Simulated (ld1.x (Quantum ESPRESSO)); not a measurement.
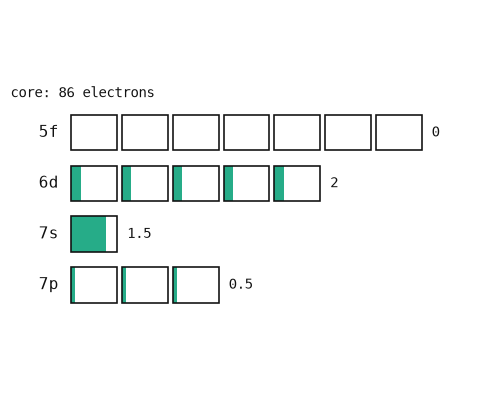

The valence shells of the reference configuration: a box for each of the 2l + 1 orbitals, shaded by the share of the shell that is filled, with the electron count at the right.

## Run report: Th, pseudopotential generation (part 1 of 2)

- system: thorium (Th, Z = 90), core [Rn], reference valence 5f0 6d2 7s1.5 7p0.5, valence charge 4.
- method: TM potential, LDA (PZ), fully relativistic, made with ld1.x (Quantum ESPRESSO) 7.5

## Input
```
 &input
   title='Th', zed=90., rel=2, dft='PZ', iswitch=3,
   config='[Rn] 5f0 6d2 7s1.5 7p0.5', rel_dist='average',
   nld=7, rlderiv=4.55, eminld=-2.0, emaxld=5.0, deld=0.02
 /
 &inputp
   pseudotype=2, tm=.true., lloc=-1, rcloc=3.95,
   nlcc=.true., new_core_ps=.true.,
   file_pseudopw='Th.UPF', file_wfcaegen='ae.wfc', file_wfcncgen='nc.wfc', file_beta='beta', file_chi='chi'
 /
4
7S  1  0   1.50   0.00  2.60  2.60  0.0
7P  2  1   0.50   0.00  3.65  3.65  0.0
6D  3  2   2.00   0.00  4.20  4.20  0.0
5F  4  3   0.00   0.00  1.55  1.55  0.0
 &test
   configts(1)='5f0 6d2 7s1.5 7p0.5'
 /
```

## Input of the test run
```
 &input
   title='Th', zed=90., rel=2, dft='PZ', iswitch=2,
   config='[Rn] 5f0 6d2 7s1.5 7p0.5', rel_dist='average'
 /
 &test
   file_pseudo='Th.UPF', nconf=8,
   configts(1)='5f0 6d2 7s1.5 7p0.5',
   configts(2)='5f0 6d2 7s2 7p0',
   configts(3)='5f0 6d2 7s1 7p0',
   configts(4)='5f0 6d2 7s0 7p0',
   configts(5)='5f1 6d1 7s2 7p0',
   configts(6)='5f0 6d2 7s0 7p1',
   configts(7)='5f0 6d1 7s2 7p0',
   configts(8)='5f0 6d2.5 7s1.5 7p0'
 /
```

Run as:
```bash
ld1.x < Th.in > Th.out
```

## Log
```
     Program LD1 v.7.5
 classical turning point too close to mesh           7           1           1
 classical turning point too close to mesh           7           1          -2
     --------------------------- All-electron run ----------------------------

     Th
     dirac relativistic calculation

     atomic number is 90.00
     dft =PZ   lsd =0 sic =0 latt =0  beta=0.20 tr2=1.0E-14
     Exchange-correlation= PZ
                           (   1   1   0   0   0   0   0)
     mesh =1289 r(mesh) =  99.50325 a.u. xmin = -7.00 dx = 0.01250
     1 Ry =  13.60569312 eV, c = 137.03599908

     n l j   nl                  e(Ry)          e(Ha)          e(eV)
     Spin orbit split results
     1 0 0.5 1S 1( 2.00)     -8065.4257     -4032.7129   -109735.7072
     2 0 0.5 2S 1( 2.00)     -1494.0659      -747.0330    -20327.8028
     2 1 0.5 2P 1( 2.00)     -1439.7416      -719.8708    -19588.6828
     2 1 1.5 2P 1( 4.00)     -1187.5439      -593.7720    -16157.3584
     3 0 0.5 3S 1( 2.00)      -374.3718      -187.1859     -5093.5881
     3 1 0.5 3P 1( 2.00)      -349.7059      -174.8530     -4757.9917
     3 1 1.5 3P 1( 4.00)      -291.9500      -145.9750     -3972.1820
     4 0 0.5 4S 1( 2.00)       -94.0719       -47.0360     -1279.9135
     4 1 0.5 4P 1( 2.00)       -83.0519       -41.5259     -1129.9785
     4 1 1.5 4P 1( 4.00)       -68.1468       -34.0734      -927.1839
     3 2 1.5 3D 1( 4.00)      -252.5453      -126.2726     -3436.0536
     3 2 2.5 3D 1( 6.00)      -240.6915      -120.3457     -3274.7745
     5 0 0.5 5S 1( 2.00)       -20.7757       -10.3879      -282.6681
     5 1 0.5 5P 1( 2.00)       -16.5734        -8.2867      -225.4932
     5 1 1.5 5P 1( 4.00)       -13.1356        -6.5678      -178.7186
     4 2 1.5 4D 1( 4.00)       -50.4927       -25.2464      -686.9886
     4 2 2.5 4D 1( 6.00)       -47.7370       -23.8685      -649.4943
     6 0 0.5 6S 1( 2.00)        -3.4212        -1.7106       -46.5480
     5 2 1.5 5D 1( 4.00)        -6.9987        -3.4993       -95.2217
     5 2 2.5 5D 1( 6.00)        -6.4939        -3.2469       -88.3536
     4 3 2.5 4F 1( 6.00)       -24.5563       -12.2781      -334.1049
     4 3 3.5 4F 1( 8.00)       -23.8536       -11.9268      -324.5447
     6 1 0.5 6P 1( 2.00)        -2.2064        -1.1032       -30.0195
     6 1 1.5 6P 1( 4.00)        -1.6221        -0.8110       -22.0693
     5 3 2.5 5F 1( 0.00)        -0.3578        -0.1789        -4.8685
     5 3 3.5 5F 1( 0.00)        -0.3095        -0.1547        -4.2104
     6 2 1.5 6D 1( 0.80)        -0.2982        -0.1491        -4.0567
     6 2 2.5 6D 1( 1.20)        -0.2584        -0.1292        -3.5155
     7 0 0.5 7S 1( 1.50)        -0.3665        -0.1833        -4.9868
     7 1 0.5 7P 1( 0.17)        -0.1594        -0.0797        -2.1691
     7 1 1.5 7P 1( 0.33)        -0.1115        -0.0558        -1.5174
     Averaged results
     1 0     1S 1( 2.00)     -8065.4257     -4032.7129   -109735.7072
     2 0     2S 1( 2.00)     -1494.0659      -747.0330    -20327.8028
     2 1     2P 1( 6.00)     -1271.6098      -635.8049    -17301.1332
     3 0     3S 1( 2.00)      -374.3718      -187.1859     -5093.5881
     3 1     3P 1( 6.00)      -311.2020      -155.6010     -4234.1186
     4 0     4S 1( 2.00)       -94.0719       -47.0360     -1279.9135
     4 1     4P 1( 6.00)       -73.1151       -36.5576      -994.7821
     3 2     3D 1(10.00)      -245.4330      -122.7165     -3339.2861
     5 0     5S 1( 2.00)       -20.7757       -10.3879      -282.6681
     5 1     5P 1( 6.00)       -14.2815        -7.1408      -194.3101
     4 2     4D 1(10.00)       -48.8393       -24.4196      -664.4920
     6 0     6S 1( 2.00)        -3.4212        -1.7106       -46.5480
     5 2     5D 1(10.00)        -6.6958        -3.3479       -91.1008
     4 3     4F 1(14.00)       -24.1547       -12.0774      -328.6419
     6 1     6P 1( 6.00)        -1.8168        -0.9084       -24.7193
     5 3     5F 1( 0.00)        -0.3302        -0.1651        -4.4925
     6 2     6D 1( 2.00)        -0.2743        -0.1371        -3.7319
     7 0     7S 1( 1.50)        -0.3665        -0.1833        -4.9868
     7 1     7P 1( 0.50)        -0.1275        -0.0637        -1.7346

     final scf error:  8.9E-15 reached in  30 iterations

     Etot =  -53045.993641 Ry,  -26522.996820 Ha, -721727.510878 eV

     Ekin =   64324.275680 Ry,   32162.137840 Ha,  875176.355254 eV
     Encl = -136331.581519 Ry,  -68165.790760 Ha,-1854885.661123 eV
     Eh   =   19853.176871 Ry,    9926.588435 Ha,  270116.232017 eV
     Exc  =    -891.864671 Ry,    -445.932336 Ha,  -12134.437026 eV

     normalization and overlap integrals

     s(1S/1S) =  1.000000  <r> =   0.0141  <r2> =    0.0003  r(max) =   0.0084
     s(2S/2S) =  1.000000  <r> =   0.0584  <r2> =    0.0041  r(max) =   0.0498
     s(2P/2P) =  1.000000  <r> =   0.0475  <r2> =    0.0029  r(max) =   0.0364
     s(2P/2P) =  1.000000  <r> =   0.0574  <r2> =    0.0040  r(max) =   0.0445
     s(3S/3S) =  1.000000  <r> =   0.1521  <r2> =    0.0266  r(max) =   0.1423
     s(3P/3P) =  1.000000  <r> =   0.1431  <r2> =    0.0240  r(max) =   0.1320
     s(3P/3P) =  1.000000  <r> =   0.1611  <r2> =    0.0302  r(max) =   0.1477
     s(4S/4S) =  1.000000  <r> =   0.3317  <r2> =    0.1243  r(max) =   0.3167
     s(4P/4P) =  1.000000  <r> =   0.3304  <r2> =    0.1244  r(max) =   0.3128
     s(4P/4P) =  1.000000  <r> =   0.3667  <r2> =    0.1527  r(max) =   0.3457
     s(3D/3D) =  1.000000  <r> =   0.1390  <r2> =    0.0227  r(max) =   0.1151
     s(3D/3D) =  1.000000  <r> =   0.1444  <r2> =    0.0243  r(max) =   0.1195
     s(5S/5S) =  1.000000  <r> =   0.6976  <r2> =    0.5442  r(max) =   0.6621
     s(5P/5P) =  1.000000  <r> =   0.7282  <r2> =    0.5957  r(max) =   0.6789
     s(5P/5P) =  1.000000  <r> =   0.8080  <r2> =    0.7329  r(max) =   0.7503
     s(4D/4D) =  1.000000  <r> =   0.3645  <r2> =    0.1532  r(max) =   0.3329
     s(4D/4D) =  1.000000  <r> =   0.3755  <r2> =    0.1623  r(max) =   0.3457
     s(6S/6S) =  1.000000  <r> =   1.5346  <r2> =    2.6293  r(max) =   1.4193
     s(5D/5D) =  1.000000  <r> =   0.9139  <r2> =    0.9488  r(max) =   0.8189
     s(5D/5D) =  1.000000  <r> =   0.9425  <r2> =    1.0092  r(max) =   0.8502
     s(4F/4F) =  1.000000  <r> =   0.3677  <r2> =    0.1589  r(max) =   0.2938
     s(4F/4F) =  1.000000  <r> =   0.3732  <r2> =    0.1636  r(max) =   0.2975
     s(6P/6P) =  1.000000  <r> =   1.7160  <r2> =    3.3073  r(max) =   1.5491
     s(6P/6P) =  1.000000  <r> =   1.9438  <r2> =    4.2508  r(max) =   1.7336
     s(5F/5F) =  1.000000  <r> =   1.5756  <r2> =    3.0975  r(max) =   1.1476
     s(5F/5F) =  1.000000  <r> =   1.6233  <r2> =    3.3084  r(max) =   1.1621
     s(6D/6D) =  1.000000  <r> =   3.0085  <r2> =   10.6274  r(max) =   2.3695
     s(6D/6D) =  1.000000  <r> =   3.1732  <r2> =   11.8581  r(max) =   2.4601
     s(7S/7S) =  1.000000  <r> =   4.0063  <r2> =   18.0904  r(max) =   3.4910
     s(7P/7P) =  1.000000  <r> =   5.1882  <r2> =   30.6951  r(max) =   4.3719
     s(7P/7P) =  1.000000  <r> =   6.0186  <r2> =   41.3256  r(max) =   5.0163

     ------------------------ End of All-electron run ------------------------

     --------------------- Generating NC pseudopotential ---------------------

      Generating local potential from pseudized AE potential:
      Matching radius rcloc =   3.9500

      Local pseudo, rcloc= 3.956 Estimated cut-off energy=     1.57 Ry

      Computing core charge for nlcc:

       r > 2.52 : true rho core
      Core charge pseudized with two Bessel functions
      Integrated core pseudo-charge :  12.10

     Fully relativistic calculation: |psi|^2

     Wfc 7S LC norm =  0.99996058 SC norm =  0.00003857 missing  0.00000085

     Wfc 7P LC norm =  0.99997768 SC norm =  0.00002222 missing  0.00000010

     Wfc 7P LC norm =  0.99998359 SC norm =  0.00001469 missing  0.00000172

     Wfc 6D LC norm =  0.99992921 SC norm =  0.00007077 missing  0.00000002

     Wfc 6D LC norm =  0.99993647 SC norm =  0.00006262 missing  0.00000092

     Wfc 5F LC norm =  0.99974772 SC norm =  0.00025228 missing  0.00000000

     Wfc 5F LC norm =  0.99975942 SC norm =  0.00024050 missing  0.00000008

      Wfc   7S  rcut= 2.586  Using Troullier-Martins method

      Wfc   7P  rcut= 3.670  Using Troullier-Martins method

      Wfc   7P  rcut= 3.670  Using Troullier-Martins method

      Wfc   6D  rcut= 4.159  Using Troullier-Martins method

      Wfc   6D  rcut= 4.159  Using Troullier-Martins method

      Wfc   5F  rcut= 1.569  Using Troullier-Martins method

      Wfc   5F  rcut= 1.569  Using Troullier-Martins method

     ------------------- End of pseudopotential generation -------------------

 classical turning point too close to mesh           7           1           1
 classical turning point too close to mesh           7           1          -2
     --------------------------- All-electron run ----------------------------

     Th
     dirac relativistic calculation

     atomic number is 90.00
     dft =PZ   lsd =0 sic =0 latt =0  beta=0.20 tr2=1.0E-14
     Exchange-correlation= PZ
                           (   1   1   0   0   0   0   0)
     mesh =1289 r(mesh) =  99.50325 a.u. xmin = -7.00 dx = 0.01250
     1 Ry =  13.60569312 eV, c = 137.03599908

     n l j   nl                  e(Ry)          e(Ha)          e(eV)
     Spin orbit split results
     1 0 0.5 1S 1( 2.00)     -8065.4257     -4032.7129   -109735.7072
     2 0 0.5 2S 1( 2.00)     -1494.0659      -747.0330    -20327.8028
     2 1 0.5 2P 1( 2.00)     -1439.7416      -719.8708    -19588.6828
     2 1 1.5 2P 1( 4.00)     -1187.5439      -593.7720    -16157.3584
     3 0 0.5 3S 1( 2.00)      -374.3718      -187.1859     -5093.5881
     3 1 0.5 3P 1( 2.00)      -349.7059      -174.8530     -4757.9917
     3 1 1.5 3P 1( 4.00)      -291.9500      -145.9750     -3972.1820
     4 0 0.5 4S 1( 2.00)       -94.0719       -47.0360     -1279.9135
     4 1 0.5 4P 1( 2.00)       -83.0519       -41.5259     -1129.9785
     4 1 1.5 4P 1( 4.00)       -68.1468       -34.0734      -927.1839
     3 2 1.5 3D 1( 4.00)      -252.5453      -126.2726     -3436.0536
     3 2 2.5 3D 1( 6.00)      -240.6915      -120.3457     -3274.7745
     5 0 0.5 5S 1( 2.00)       -20.7757       -10.3879      -282.6681
     5 1 0.5 5P 1( 2.00)       -16.5734        -8.2867      -225.4932
     5 1 1.5 5P 1( 4.00)       -13.1356        -6.5678      -178.7186
     4 2 1.5 4D 1( 4.00)       -50.4927       -25.2464      -686.9886
     4 2 2.5 4D 1( 6.00)       -47.7370       -23.8685      -649.4943
     6 0 0.5 6S 1( 2.00)        -3.4212        -1.7106       -46.5480
     5 2 1.5 5D 1( 4.00)        -6.9987        -3.4993       -95.2217
     5 2 2.5 5D 1( 6.00)        -6.4939        -3.2469       -88.3536
     4 3 2.5 4F 1( 6.00)       -24.5563       -12.2781      -334.1049
     4 3 3.5 4F 1( 8.00)       -23.8536       -11.9268      -324.5447
     6 1 0.5 6P 1( 2.00)        -2.2064        -1.1032       -30.0195
     6 1 1.5 6P 1( 4.00)        -1.6221        -0.8110       -22.0693
     5 3 2.5 5F 1( 0.00)        -0.3578        -0.1789        -4.8685
     5 3 3.5 5F 1( 0.00)        -0.3095        -0.1547        -4.2104
     6 2 1.5 6D 1( 0.80)        -0.2982        -0.1491        -4.0567
     6 2 2.5 6D 1( 1.20)        -0.2584        -0.1292        -3.5155
     7 0 0.5 7S 1( 1.50)        -0.3665        -0.1833        -4.9868
     7 1 0.5 7P 1( 0.17)        -0.1594        -0.0797        -2.1691
     7 1 1.5 7P 1( 0.33)        -0.1115        -0.0558        -1.5174
     Averaged results
     1 0     1S 1( 2.00)     -8065.4257     -4032.7129   -109735.7072
     2 0     2S 1( 2.00)     -1494.0659      -747.0330    -20327.8028
     2 1     2P 1( 6.00)     -1271.6098      -635.8049    -17301.1332
     3 0     3S 1( 2.00)      -374.3718      -187.1859     -5093.5881
     3 1     3P 1( 6.00)      -311.2020      -155.6010     -4234.1186
     4 0     4S 1( 2.00)       -94.0719       -47.0360     -1279.9135
     4 1     4P 1( 6.00)       -73.1151       -36.5576      -994.7821
     3 2     3D 1(10.00)      -245.4330      -122.7165     -3339.2861
     5 0     5S 1( 2.00)       -20.7757       -10.3879      -282.6681
     5 1     5P 1( 6.00)       -14.2815        -7.1408      -194.3101
     4 2     4D 1(10.00)       -48.8393       -24.4196      -664.4920
     6 0     6S 1( 2.00)        -3.4212        -1.7106       -46.5480
     5 2     5D 1(10.00)        -6.6958        -3.3479       -91.1008
     4 3     4F 1(14.00)       -24.1547       -12.0774      -328.6419
     6 1     6P 1( 6.00)        -1.8168        -0.9084       -24.7193
     5 3     5F 1( 0.00)        -0.3302        -0.1651        -4.4925
     6 2     6D 1( 2.00)        -0.2743        -0.1371        -3.7319
     7 0     7S 1( 1.50)        -0.3665        -0.1833        -4.9868
     7 1     7P 1( 0.50)        -0.1275        -0.0637        -1.7346

     final scf error:  8.9E-15 reached in  30 iterations

     Etot =  -53045.993641 Ry,  -26522.996820 Ha, -721727.510878 eV

     Ekin =   64324.275680 Ry,   32162.137840 Ha,  875176.355254 eV
     Encl = -136331.581519 Ry,  -68165.790760 Ha,-1854885.661123 eV
     Eh   =   19853.176871 Ry,    9926.588435 Ha,  270116.232017 eV
     Exc  =    -891.864671 Ry,    -445.932336 Ha,  -12134.437026 eV

     normalization and overlap integrals

     s(1S/1S) =  1.000000  <r> =   0.0141  <r2> =    0.0003  r(max) =   0.0084
     s(2S/2S) =  1.000000  <r> =   0.0584  <r2> =    0.0041  r(max) =   0.0498
     s(2P/2P) =  1.000000  <r> =   0.0475  <r2> =    0.0029  r(max) =   0.0364
     s(2P/2P) =  1.000000  <r> =   0.0574  <r2> =    0.0040  r(max) =   0.0445
     s(3S/3S) =  1.000000  <r> =   0.1521  <r2> =    0.0266  r(max) =   0.1423
     s(3P/3P) =  1.000000  <r> =   0.1431  <r2> =    0.0240  r(max) =   0.1320
     s(3P/3P) =  1.000000  <r> =   0.1611  <r2> =    0.0302  r(max) =   0.1477
     s(4S/4S) =  1.000000  <r> =   0.3317  <r2> =    0.1243  r(max) =   0.3167
     s(4P/4P) =  1.000000  <r> =   0.3304  <r2> =    0.1244  r(max) =   0.3128
     s(4P/4P) =  1.000000  <r> =   0.3667  <r2> =    0.1527  r(max) =   0.3457
     s(3D/3D) =  1.000000  <r> =   0.1390  <r2> =    0.0227  r(max) =   0.1151
     s(3D/3D) =  1.000000  <r> =   0.1444  <r2> =    0.0243  r(max) =   0.1195
     s(5S/5S) =  1.000000  <r> =   0.6976  <r2> =    0.5442  r(max) =   0.6621
     s(5P/5P) =  1.000000  <r> =   0.7282  <r2> =    0.5957  r(max) =   0.6789
     s(5P/5P) =  1.000000  <r> =   0.8080  <r2> =    0.7329  r(max) =   0.7503
     s(4D/4D) =  1.000000  <r> =   0.3645  <r2> =    0.1532  r(max) =   0.3329
     s(4D/4D) =  1.000000  <r> =   0.3755  <r2> =    0.1623  r(max) =   0.3457
     s(6S/6S) =  1.000000  <r> =   1.5346  <r2> =    2.6293  r(max) =   1.4193
     s(5D/5D) =  1.000000  <r> =   0.9139  <r2> =    0.9488  r(max) =   0.8189
     s(5D/5D) =  1.000000  <r> =   0.9425  <r2> =    1.0092  r(max) =   0.8502
     s(4F/4F) =  1.000000  <r> =   0.3677  <r2> =    0.1589  r(max) =   0.2938
     s(4F/4F) =  1.000000  <r> =   0.3732  <r2> =    0.1636  r(max) =   0.2975
     s(6P/6P) =  1.000000  <r> =   1.7160  <r2> =    3.3073  r(max) =   1.5491
     s(6P/6P) =  1.000000  <r> =   1.9438  <r2> =    4.2508  r(max) =   1.7336
     s(5F/5F) =  1.000000  <r> =   1.5756  <r2> =    3.0975  r(max) =   1.1476
     s(5F/5F) =  1.000000  <r> =   1.6233  <r2> =    3.3084  r(max) =   1.1621
     s(6D/6D) =  1.000000  <r> =   3.0085  <r2> =   10.6274  r(max) =   2.3695
     s(6D/6D) =  1.000000  <r> =   3.1732  <r2> =   11.8581  r(max) =   2.4601
     s(7S/7S) =  1.000000  <r> =   4.0063  <r2> =   18.0904  r(max) =   3.4910
     s(7P/7P) =  1.000000  <r> =   5.1882  <r2> =   30.6951  r(max) =   4.3719
     s(7P/7P) =  1.000000  <r> =   6.0186  <r2> =   41.3256  r(max) =   5.0163

     ------------------------ End of All-electron run ------------------------

     Computing logarithmic derivative in   4.56747
     Computing logarithmic derivative in   4.56747
     Computing the partial wave expansion
     R is outside the sphere for l=    0 j= 0.50
     R is outside the sphere for l=    1 j= 0.50
     R is outside the sphere for l=    1 j= 1.50
     R is outside the sphere for l=    2 j= 1.50
     R is outside the sphere for l=    2 j= 2.50
     R is outside the sphere for l=    3 j= 2.50
     R is outside the sphere for l=    3 j= 3.50

     ---------------------- Testing the pseudopotential ----------------------

     Th
     dirac relativistic calculation

     atomic number is 90.00   valence charge is  4.00
     dft =PZ   lsd =0 sic =0 latt =0  beta=0.20 tr2=1.0E-14
     mesh =1289 r(mesh) =  99.50325 xmin = -7.00 dx = 0.01250

     n l  j  nl             e AE (Ry)       e PS (Ry)    De AE-PS (Ry)
     4 3 2.5 5F   1( 0.00)       -0.35783       -0.35776       -0.00007
     4 3 3.5 5F   1( 0.00)       -0.30946       -0.30947        0.00001
     3 2 1.5 6D   1( 0.80)       -0.29816       -0.29816       -0.00000
     3 2 2.5 6D   1( 1.20)       -0.25838       -0.25838        0.00000
     1 0 0.5 7S   1( 1.50)       -0.36653       -0.36652       -0.00000
     2 1 0.5 7P   1( 0.17)       -0.15943       -0.15942       -0.00000
     2 1 1.5 7P   1( 0.33)       -0.11153       -0.11153       -0.00000

     eps = 2.8E-15  iter =  6

     Etot =  -53045.993641 Ry,  -26522.996820 Ha, -721727.510878 eV
     Etotps =   -17.320298 Ry,      -8.660149 Ha,    -235.654664 eV

     Ekin =       3.100838 Ry,       1.550419 Ha,      42.189044 eV
     Encl =      -9.236071 Ry,      -4.618036 Ha,    -125.663150 eV
     Ehrt =       3.849143 Ry,       1.924571 Ha,      52.370257 eV
     Ecxc =     -14.636349 Ry,      -7.318174 Ha,    -199.137670 eV
     (Ecc =     -12.534658 Ry,      -6.267329 Ha,    -170.542711 eV)
     Epseu=      -0.397859 Ry,      -0.198929 Ha,      -5.413145 eV

     ---------------------- End of pseudopotential test ----------------------
```

## Output of the test run (extracts)
```
     ---------------------- Testing the pseudopotential ----------------------

     Th
     dirac relativistic calculation

     atomic number is 90.00   valence charge is  4.00
     dft =PZ   lsd =0 sic =0 latt =0  beta=0.20 tr2=1.0E-14
     mesh =1289 r(mesh) =  99.50325 xmin = -7.00 dx = 0.01250

     n l  j  nl             e AE (Ry)       e PS (Ry)    De AE-PS (Ry)
     4 3 2.5 5F   1( 0.00)       -0.35783       -0.35776       -0.00007
     4 3 3.5 5F   1( 0.00)       -0.30946       -0.30947        0.00001
     3 2 1.5 6D   1( 0.80)       -0.29816       -0.29816       -0.00000
     3 2 2.5 6D   1( 1.20)       -0.25838       -0.25838        0.00000
     1 0 0.5 7S   1( 1.50)       -0.36653       -0.36652       -0.00000
     2 1 0.5 7P   1( 0.17)       -0.15943       -0.15942       -0.00000
     2 1 1.5 7P   1( 0.33)       -0.11153       -0.11153       -0.00000

     eps = 1.9E-15  iter =  6

     Etot =  -53045.993641 Ry,  -26522.996820 Ha, -721727.510878 eV
     Etotps =   -17.320298 Ry,      -8.660149 Ha,    -235.654664 eV

     Ekin =       3.100837 Ry,       1.550419 Ha,      42.189042 eV
     Encl =      -9.236071 Ry,      -4.618036 Ha,    -125.663149 eV
     Ehrt =       3.849143 Ry,       1.924571 Ha,      52.370256 eV
     Ecxc =     -14.636349 Ry,      -7.318174 Ha,    -199.137669 eV
     (Ecc =     -12.534658 Ry,      -6.267329 Ha,    -170.542711 eV)
     Epseu=      -0.397859 Ry,      -0.198929 Ha,      -5.413144 eV

     ---------------------- End of pseudopotential test ----------------------
```

(Continued in part 2.) Outcome of the run: generated, with a spurious state above the valence levels.

The run behind this took 2.5 s (wall time) on one thread (processor not recorded).
